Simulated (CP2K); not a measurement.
# C2H4Si (ethynylsilane): GFN2-xTB

Aim: the vertical ionisation energy of C2H4Si (ethynylsilane) at GFN2-xTB, from 2 runs. 

Program for the calculation: CP2K 2026.2.

8 further runs of the same task are left out: 6 that didn't finish, 2 set aside as unsound or not needed.

**1. The structure to begin with**

The species is C2H4Si (7 atoms), meant as a singlet with charge 0. SMILES: `C#C[SiH3]`. The coordinates come from a PBE0-D4/def2-TZVP relaxation.

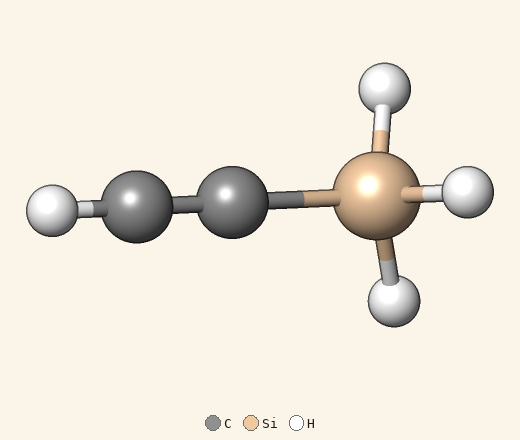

The structure, seen from a chosen angle (carbon grey, silicon light orange, hydrogen white).

**2. A single-point energy at GFN2-xTB**

molecule.xyz reads:

```xyz
7

C     -0.580700    -1.871400     0.172200
C     -0.218500    -0.726500     0.062400
Si     0.329800     1.004300    -0.103800
H     -0.901000    -2.883500     0.269300
H     -0.094500     1.528300    -1.425000
H     -0.281700     1.818100     0.974900
H      1.807900     1.062900     0.004400
```

run.inp reads:

```
&GLOBAL
  PROJECT_NAME run
  RUN_TYPE ENERGY
  PRINT_LEVEL MEDIUM
&END
&FORCE_EVAL
  METHOD QUICKSTEP
  &DFT
    &QS
      METHOD XTB
      EPS_DEFAULT 1.0E-10
      &XTB
        GFN_TYPE TBLITE
        &TBLITE
          METHOD GFN2
        &END
        CHECK_ATOMIC_CHARGES F
      &END
    &END
    &POISSON
      PERIODIC NONE
      POISSON_SOLVER ANALYTIC
    &END
    ! SCF settings
    &SCF
      SCF_GUESS ATOMIC
      EPS_SCF 1.0E-06
      MAX_SCF 150
      ADDED_MOS 2
      &DIAGONALIZATION
        ALGORITHM STANDARD
      &END
      &MIXING
        METHOD DIRECT_P_MIXING
        ALPHA 0.4
      &END
    &END
    &PRINT
      &MOMENTS
        PERIODIC F
        REFERENCE COM
        MAX_MOMENT 1
      &END
      &MO ON
        ENERGIES T
        OCCUPATION_NUMBERS T
        NDIGITS 6
        &EACH
          QS_SCF 0
        &END
        ADD_LAST NUMERIC
      &END
      &HIRSHFELD OFF
      &END
    &END
  &END
  ! atoms, cell and kinds
  &SUBSYS
    ! box in angstrom
    &CELL
      ABC 12.7 14.7 12.4
      PERIODIC NONE
    &END
    &TOPOLOGY
      COORD_FILE_NAME molecule.xyz
      COORD_FILE_FORMAT XYZ
      &CENTER_COORDINATES
      &END
    &END
  &END
&END
```

Run with:

```sh
OMP_NUM_THREADS=1 cp2k.psmp run.inp > run.out
```

Log:

```text
CP2K| version string:                                       CP2K version 2026.2
[...]
 GLOBAL| Method name                                                        CP2K
[...]
 GLOBAL| Run type                                                         ENERGY
[...]
                             - Atoms:                                          7
[...]
                             - Spherical basis functions:                     21
[...]
 Number of electrons:                                                         16
[...]
  *** SCF run converged in    15 steps ***
[...]
  Fermi energy:                                                -0.24633622293309
[...]
 TB_DIPOLE| Moment [Debye]          0.00154468       0.00436394      -0.00011924
 TB_DIPOLE| Derivative [a.u.]       0.00000000       0.00000000       0.00000000
[...]
 ENERGY| Total FORCE_EVAL ( QS ) energy [hartree]             -7.965712059143555
[...]
```

It took 0.28 s on 1 thread of Arm Neoverse V1, shared host.

**3. The doublet cation, same level**

molecule.xyz is that of step 2.

gas.inp reads:

```
&global
   project gas
   run_type ENERGY
   print_level MEDIUM
&end global

&force_eval
   method QUICKSTEP
   &dft
      charge 1
      multiplicity 2
      spin_polarized T
      &qs
         method XTB
         eps_default 1.0E-10
         &xtb
            gfn_type TBLITE
            &tblite
               method GFN2
            &end tblite
            check_atomic_charges F
         &end xtb
      &end qs
      &poisson
         periodic NONE
         poisson_solver ANALYTIC
      &end poisson
      &scf
         scf_guess ATOMIC
         eps_scf 1.0E-06
         max_scf 150
         added_mos 4
         &diagonalization
            algorithm STANDARD
         &end diagonalization
         &mixing
            method DIRECT_P_MIXING
            alpha 0.4
         &end mixing
         &smear ON
            method FERMI_DIRAC
            electronic_temperature [K] 300
            fixed_magnetic_moment 1.0
         &end smear
      &end scf
      &print
         &moments
            periodic F
            reference COM
            max_moment 1
         &end moments
         &mo ON
            energies T
            occupation_numbers T
            ndigits 6
            &each
               qs_scf 0
            &end each
            add_last NUMERIC
         &end mo
         &hirshfeld OFF
         &end hirshfeld
      &end print
   &end dft
   &subsys
      &cell
         abc 12.7 14.7 12.4
         periodic NONE
      &end cell
      &topology
         coord_file_name molecule.xyz
         coord_file_format XYZ
         &center_coordinates
         &end center_coordinates
      &end topology
   &end subsys
&end force_eval
```

Run with:

```sh
OMP_NUM_THREADS=1 cp2k.psmp -i gas.inp -o gas.out
```

Log:

```text
CP2K| version string:                                       CP2K version 2026.2
[...]
 GLOBAL| Method name                                                        CP2K
[...]
 GLOBAL| Run type                                                         ENERGY
[...]
                             - Atoms:                                          7
[...]
                             - Spherical basis functions:                     21
[...]
 Number of electrons:                                                          8
[...]
  *** SCF run converged in    32 steps ***
[...]
  Fermi energy:                                                -0.56141342349439
[...]
 TB_DIPOLE| Moment [Debye]          0.63848412       2.01586922      -0.19421913
 TB_DIPOLE| Derivative [a.u.]       0.00000000       0.00000000       0.00000000
[...]
 ENERGY| Total FORCE_EVAL ( QS ) energy [hartree]             -7.443889375742506
[...]
```

Wall time 0.36 s (1 thread of Arm Neoverse V1, shared host).

**4. Results**

Level: GFN2-xTB.

| quantity | value |
| --- | --- |
| singlet C2H4Si: total energy | -7.96571 Eh |
| singlet C2H4Si: dipole moment (from atomic charges alone) | 0.00 D |
| singlet C2H4Si: HOMO energy | -11.20 eV |
| singlet C2H4Si: LUMO energy | -5.79 eV |
| singlet C2H4Si: HOMO–LUMO gap | 5.42 eV |
| doublet cation: total energy | -7.44389 Eh |
| doublet cation: HOMO energy (highest over α and β) | -17.27 eV |
| doublet cation: LUMO energy (lowest over α and β) | -17.27 eV |
| vertical ionisation energy (to the doublet cation) | 14.200 eV |

The vertical ionisation energy comes to 14.20 eV (1370 kJ/mol). xTB total energies overstate such differences by several eV unless an empirical shift is taken off; none is applied here.
